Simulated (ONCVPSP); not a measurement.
# Pseudopotential generation for Co: ONCV, PBEsol

Do these settings give a usable potential? It is generated, then checked for transferability, scattering, ghosts and hardness.

The numbers are computed with ONCVPSP 4.0.1.1 (patched build) (PBEsol, scalar-relativistic, spin-unpolarised reference atom).

## (1) Starting point

Typed settings, in words:

| Property | Result |
| --- | --- |
| element | cobalt (Co, Z = 27) |
| type | optimised norm-conserving Vanderbilt (ONCV) |
| frozen core | [Ar] |
| valence charge | 9 |
| reference configuration | 3d7 4s1.5 4p0.5 |
| partial waves | 4s: rc 2.55 bohr, ncon 4, nbas 9, qcut 2.1 1/bohr, 2 projectors, debl 0.5 Ha; 4p: rc 2.15 bohr, ncon 4, nbas 7, qcut 3.2 1/bohr, 2 projectors, debl 0.8 Ha; 3d: rc 1.15 bohr, ncon 3, nbas 8, qcut 16 1/bohr, 1 projector; f scattering state at 0.12 Ha: rc 2.00 bohr, ncon 4, nbas 8, qcut 5.9 1/bohr, 2 projectors, debl 2.5 Ha |
| local potential | polynomial inside 1.00 bohr (lpopt 5, dvloc0 -1 Ha) |
| core correction | not asked for |

## (2) Generating the potential

Co.dat reads:

```
# ATOM AND REFERENCE CONFIGURATION
# atsym  z   nc   nv     iexc    psfile
  Co 27.00    5    3  -116133      upf
#
#   n    l    f
    1    0    2.00
    2    0    2.00
    2    1    6.00
    3    0    2.00
    3    1    6.00
    3    2    7.00
    4    0    1.50
    4    1    0.50
#
# PSEUDOPOTENTIAL AND OPTIMIZATION
# lmax
    3
#
#   l,   rc,      ep,       ncon, nbas, qcut
    0    2.55    0.00    4    9    2.10
    1    2.15    0.00    4    7    3.20
    2    1.15    0.00    3    8   16.00
    3    2.00    0.12    4    8    5.90
#
# LOCAL POTENTIAL
# lloc, lpopt,  rc(5),   dvloc0
    4    5    1.00   -1.00
#
# VANDERBILT-KLEINMAN-BYLANDER PROJECTORs
# l, nproj, debl
    0    2    0.50
    1    2    0.80
    2    1    3.20
    3    2    2.50
#
# MODEL CORE CHARGE
# icmod, fcfact, rcfact
    0    0.00    0.00
#
# LOG DERIVATIVE ANALYSIS
# epsh1, epsh2, depsh
   -2.00    5.00    0.02
#
# OUTPUT GRID
# rlmax, drl
    6.00    0.01
#
# TEST CONFIGURATIONS
# ncnf
    4
# nvcnf
#   n    l    f
    3
    3    2    7.00
    4    0    2.00
    4    1    0.00
#
    3
    3    2    7.00
    4    0    1.00
    4    1    0.00
#
    3
    3    2    7.00
    4    0    0.00
    4    1    0.00
#
    3
    3    2    7.00
    4    0    1.00
    4    1    1.00
#
```

Launch:

```
$ oncvpsp.x < Co.dat > Co.out
```

What the program wrote to Co.out (without the consistency checks and plot data):

```text
ONCVPSP  (Optimized Norm-Conservinng Vanderbilt PSeudopotential)
scalar-relativistic version 4.0.1.1, modified

#   n    l    f        energy (Ha)
    1    0    2.00    -2.7879963E+02
    2    0    2.00    -3.3037394E+01
    2    1    6.00    -2.8310784E+01
    3    0    2.00    -3.7890758E+00
    3    1    6.00    -2.4431557E+00
    3    2    7.00    -3.3707488E-01
    4    0    1.50    -2.2424926E-01
    4    1    0.50    -6.3034604E-02

Reference configufation results
  iterations    34
  all-electron total energy (Ha)   -1.39182273D+03

Begin loop to  construct optimized pseudo wave functions
and semi-local pseudopoentials for all angular momenta

   Wellstate for l =  0  n =  5
     eigenvalue =   0.2758
     asymptotic potential =   0.7758
     half-point radius =  6.3017

Calculating optimized projector #   1

 for l=   0

    Fraction of norm inside rc  0.459752
    Optimizing pswf for qcut=   2.11 a_B^-1,  ecut=   2.22 Ha
    Residual kinetic energy error=  5.06D-03 Ha

    Energy error per electron        Cutoff
         Ha          eV             Ha
         0.01000     0.27211        1.45
         0.00100     0.02721       11.12
         0.00010     0.00272       33.85
         0.00001     0.00027       39.80

Calculating optimized projector #   2

 for l=   0

    Fraction of norm inside rc  0.199788
    Optimizing pswf for qcut=   2.11 a_B^-1,  ecut=   2.22 Ha
    Residual kinetic energy error=  8.02D-03 Ha

    Energy error per electron        Cutoff
         Ha          eV             Ha
         0.01000     0.27211        2.08
         0.00100     0.02721        5.73
         0.00010     0.00272       20.75
         0.00001     0.00027       45.50

   Wellstate for l =  1  n =  5
     eigenvalue =   0.7370
     asymptotic potential =   1.2370
     half-point radius =  4.8127

Calculating optimized projector #   1

 for l=   1

    Fraction of norm inside rc  0.098333
    Optimizing pswf for qcut=   3.21 a_B^-1,  ecut=   5.14 Ha
    Residual kinetic energy error=  8.07D-05 Ha

    Energy error per electron        Cutoff
         Ha          eV             Ha
         0.01000     0.27211        0.78
         0.00100     0.02721        1.93
         0.00010     0.00272        5.04
         0.00001     0.00027       15.94

Calculating optimized projector #   2

 for l=   1

    Fraction of norm inside rc  0.212311
    Optimizing pswf for qcut=   3.21 a_B^-1,  ecut=   5.14 Ha
    Residual kinetic energy error=  5.68D-03 Ha

    Energy error per electron        Cutoff
         Ha          eV             Ha
         0.01000     0.27211        3.23
         0.00100     0.02721       32.51
         0.00010     0.00272       42.67
         0.00001     0.00027       49.88

Calculating optimized projector #   1

 for l=   2

    Fraction of norm inside rc  0.658315
    Optimizing pswf for qcut=  15.98 a_B^-1,  ecut= 127.74 Ha
    Residual kinetic energy error=  1.04D-07 Ha

    Energy error per electron        Cutoff
         Ha          eV             Ha
         0.01000     0.27211       68.62
         0.00100     0.02721       83.61
         0.00010     0.00272       96.01
         0.00001     0.00027      106.39

   Wellstate for l =  3  n =  4
     eigenvalue =   0.1200
     asymptotic potential =   0.6200
     half-point radius = 20.1772

   Wellstate for l =  3  n =  5
     eigenvalue =   2.6200
     asymptotic potential =   3.1200
     half-point radius =  3.3893

Calculating optimized projector #   1

 for l=   3

    Fraction of norm inside rc  0.000086
    Optimizing pswf for qcut=   5.91 a_B^-1,  ecut=  17.45 Ha
    Residual kinetic energy error=  5.20D-09 Ha

    Energy error per electron        Cutoff
         Ha          eV             Ha
         0.01000     0.27211        0.25
         0.00100     0.02721        0.48
         0.00010     0.00272        1.15
         0.00001     0.00027        3.18

Calculating optimized projector #   2

 for l=   3

    Fraction of norm inside rc  0.331021
    Optimizing pswf for qcut=   5.91 a_B^-1,  ecut=  17.45 Ha
    Residual kinetic energy error=  1.36D-03 Ha

    Energy error per electron        Cutoff
         Ha          eV             Ha
         0.01000     0.27211       13.51
         0.00100     0.02721       18.04
         0.00010     0.00272       47.27
         0.00001     0.00027       80.07

Construct Vanderbilt / Kleinmman-Bylander projectors

B matrix Hermiticity error, ll=   0
   1   2    1.6294E-05

  Orthonormal projector coefficients  8.0493E+00  2.1309E+00

B matrix Hermiticity error, ll=   1
   1   2    1.8865E-05

  Orthonormal projector coefficients  8.8555E+00  1.7346E+00

B matrix Hermiticity error, ll=   3
   1   2    1.4319E-06

  Orthonormal projector coefficients -8.3950E+00 -2.1359E+00

Pseudoatom total energy  -28.510957

Diagnostic tests using Vanderbilt-Kleinman-Bylander pseudopotentials
  1 or more projectors used as specified by nproj input data

   l    rcore       rmatch      e in        delta e   norm test  slope test

   0   2.5645436   2.6424087  -0.2242493  -0.0000006   1.0000191   1.0000262
   0   2.5645436   2.6424087   0.2757507   0.0000000   1.0000684   1.0000684

   1   2.1560987   2.2215626  -0.0630346   0.0000006   1.0000113   1.0000087
   1   2.1560987   2.2215626   0.7369654   0.0000042   1.0001557   1.0001557

   2   1.1504842   1.1854154  -0.3370749  -0.0000051   0.9999998   1.0000050

   3   2.0067482   2.0676774   0.1200000   0.0000080   1.0000268   1.0000268
   3   2.0067482   2.0676774   2.6200000   0.0000088   1.0003347   1.0003347

 Testing for bound ghosts
   n   l    E NL Schr. Eq   E Basis Diag.   E Cutoff

       0                       -2.904758     52.83  WARNING - GHOST(-)
   1   0       -0.224250       -0.222767     52.83

   2   1       -0.063034       -0.030242     47.23

   3   2       -0.337080       -0.326213    194.87

 Testing for highly-localized positive-energy ghosts
       l    <radius>/rc     E Basis Diag.   E Cutoff

       1        0.340713        1.076431     47.23  WARNING - GHOST(+)

Test configuration 0

   n   l     f        eae           eps        diff
   1   0  2.0000 -278.79963066
   2   0  2.0000  -33.03739359
   2   1  6.0000  -28.31078388
   3   0  2.0000   -3.78907584
   3   1  6.0000   -2.44315571
   3   2  7.0000   -0.33707488   -0.33708000   -5.12D-06
   4   0  1.5000   -0.22424926   -0.22424983   -5.62D-07
   4   1  0.5000   -0.06303460   -0.06303398    6.27D-07

    Total energies and differences
      AE_ref= -1.39182273D+03  AE_tst= -1.39182273D+03  dif=  0.00D+00
      PS_ref= -2.85109574D+01  PS_tst= -2.85109574D+01  dif=  1.07D-14
      PSP excitation error= -1.07D-14

Test configuration 1

   n   l     f        eae           eps        diff
   1   0  2.0000 -278.76397181
   2   0  2.0000  -33.00363803
   2   1  6.0000  -28.27691133
   3   0  2.0000   -3.75348965
   3   1  6.0000   -2.40746673
   3   2  7.0000   -0.30244096   -0.30159791    8.43D-04
   4   0  2.0000   -0.20173199   -0.20159292    1.39D-04

    Total energies and differences
      AE_ref= -1.39182273D+03  AE_tst= -1.39190198D+03  dif= -7.92D-02
      PS_ref= -2.85109574D+01  PS_tst= -2.85901573D+01  dif= -7.92D-02
      PSP excitation error= -4.97D-05

Test configuration 2

   n   l     f        eae           eps        diff
   1   0  2.0000 -279.09026526
   2   0  2.0000  -33.32272460
   2   1  6.0000  -28.59660549
   3   0  2.0000   -4.07783580
   3   1  6.0000   -2.73232393
   3   2  7.0000   -0.62431928   -0.62364332    6.76D-04
   4   0  1.0000   -0.46887389   -0.46926582   -3.92D-04

    Total energies and differences
      AE_ref= -1.39182273D+03  AE_tst= -1.39156955D+03  dif=  2.53D-01
      PS_ref= -2.85109574D+01  PS_tst= -2.82576107D+01  dif=  2.53D-01
      PSP excitation error= -1.65D-04

Test configuration 3

   n   l     f        eae           eps        diff
   1   0  2.0000 -279.46978424
   2   0  2.0000  -33.69111342
   2   1  6.0000  -28.96592460
   3   0  2.0000   -4.45274465
   3   1  6.0000   -3.10755214
   3   2  7.0000   -0.99352301   -0.99395485   -4.32D-04

    Total energies and differences
      AE_ref= -1.39182273D+03  AE_tst= -1.39095592D+03  dif=  8.67D-01
      PS_ref= -2.85109574D+01  PS_tst= -2.76434580D+01  dif=  8.67D-01
      PSP excitation error= -6.90D-04

Test configuration 4

   n   l     f        eae           eps        diff
   1   0  2.0000 -278.83214756
   2   0  2.0000  -33.06804864
   2   1  6.0000  -28.34154440
   3   0  2.0000   -3.82156107
   3   1  6.0000   -2.47572213
   3   2  7.0000   -0.36851505   -0.36973812   -1.22D-03
   4   0  1.0000   -0.24380119   -0.24404463   -2.43D-04
   4   1  1.0000   -0.07779037   -0.07774598    4.44D-05

    Total energies and differences
      AE_ref= -1.39182273D+03  AE_tst= -1.39174091D+03  dif=  8.18D-02
      PS_ref= -2.85109574D+01  PS_tst= -2.84290545D+01  dif=  8.19D-02
      PSP excitation error= -7.74D-05
```

Run time: 6 s. Hardware: 1 thread of Neoverse-N1, shared host.

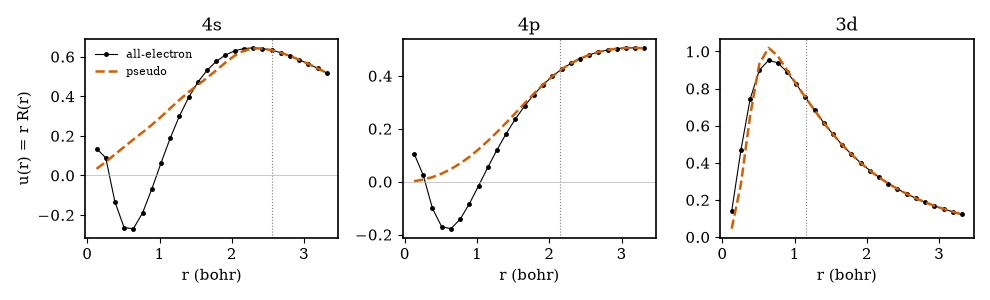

Bound waves of the atom and their pseudo partners (4s, 4p, 3d), with the matching radii dotted. The curves join 26 sampled radii, too few to resolve the innermost nodes.

## (3) The configuration tests of the same run

Energies count from the reference configuration 3d7 4s1.5 4p0.5; the error is all-electron less pseudo.

| valence configuration | charge | ΔE all-electron (eV) | error AE − PS (meV) |
| --- | --- | --- | --- |
| 3d7 4s2 4p0 | 0 | -2.156 | -1.4 |
| 3d7 4s1 4p0 | +1 | 6.889 | -4.5 |
| 3d7 4s0 4p0 | +2 | 23.587 | -19 |
| 3d7 4s1 4p1 | 0 | 2.227 | -2.1 |

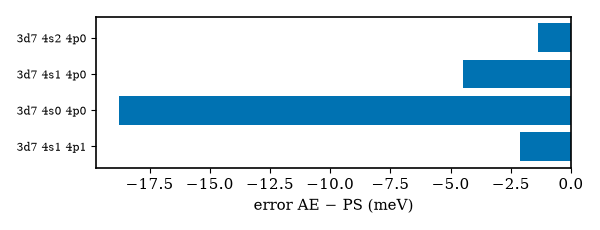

Error of the potential in each test configuration.

## (4) Logarithmic derivatives

Taken from the files of the generation run. The phase is arctan(r·R′/R) of the radial function R, unwrapped, with energies in Ha. A pole is an energy at which the radial function vanishes at the test radius. The pseudo phase is shifted by a multiple of π to meet the all-electron one at the reference energy. Levels narrower than the energy grid can be missing from the poles. The last column is the largest difference on the grid between −0.5 and +0.5 Ha.

| channel | radius (bohr) | reference (Ha) | poles AE | poles PS | window around the reference with phases within 0.05 rad (Ha) | largest difference near zero (rad) |
| --- | --- | --- | --- | --- | --- | --- |
| s | 2.60 | -0.22 | 0.62, 4.65 | 0.62, 4.00 | below 2.0 | 0.000 |
| p | 2.18 | -0.06 | 2.08 | 1.06, 2.18 | below 1.1 | 0.001 |
| d | 1.16 | -0.34 | 1.17 | 1.21 | below 3.4 | 0.002 |
| f | 2.03 | 0.12 | 3.69 | 3.66 | below 4.3 | 0.000 |

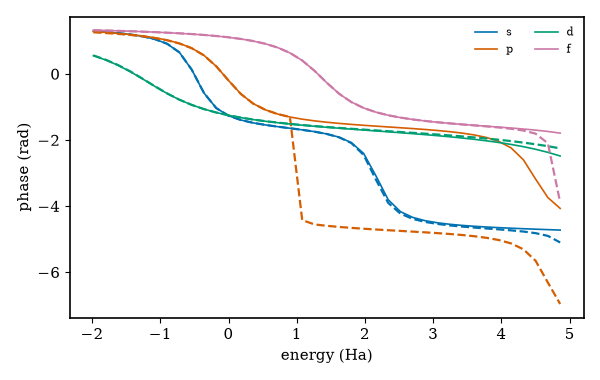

Phases by channel: all-electron solid, pseudo dashed.

## (5) Convergence and ghost test

From the same output: the cutoffs (Ha) at which the residual kinetic energy of the hardest occupied pseudo-wave falls to 1 and 0.1 mHa per electron are 84 Ha and 96 Ha.

The program's own ghost test: GHOST(-) flagged for s at -79.0 eV; GHOST(+) flagged for p at 29.3 eV.

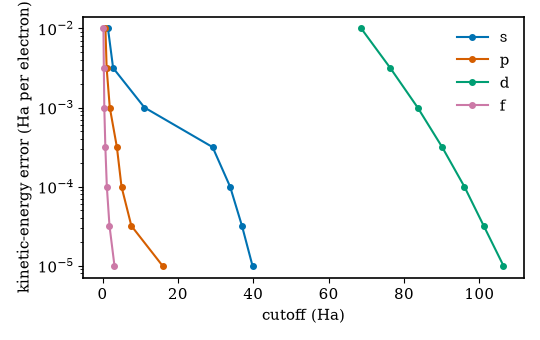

Convergence profile of the first projector's wave in each channel.

## (6) Summary of results

| quantity | value |
| --- | --- |
| cutoffs for 1 and 0.1 mHa per electron, occupied waves | 84 Ha and 96 Ha |
| bound ghosts | s at -79.04 eV |
| GHOST(+) flags | p at 29 eV |
| largest test error (AE − PS) | -19 meV, for 3d7 4s0 4p0 |
| largest phase difference near zero energy, channels read | 0.002 rad |

What this shows: It has a bound ghost (s), a state that the atom doesn't have, and that rules the file out. The worst unpolarised test, 3d7 4s0 4p0, is off by 19 meV on 23.6 eV; by total energies transferability rates as good. Atomic tests can pass in spite of a ghost, since they solve only for the levels asked. The potential is very hard: the looser tolerance needs 84 Ha. At the looser tolerance the 3d wave is the slowest; 4s needs 11 Ha. Near zero energy the phases of the channels with partial waves agree within 0.002 rad. The program also flags highly localised states, GHOST(+) (p). All of this concerns the isolated atom, not yet a solid.
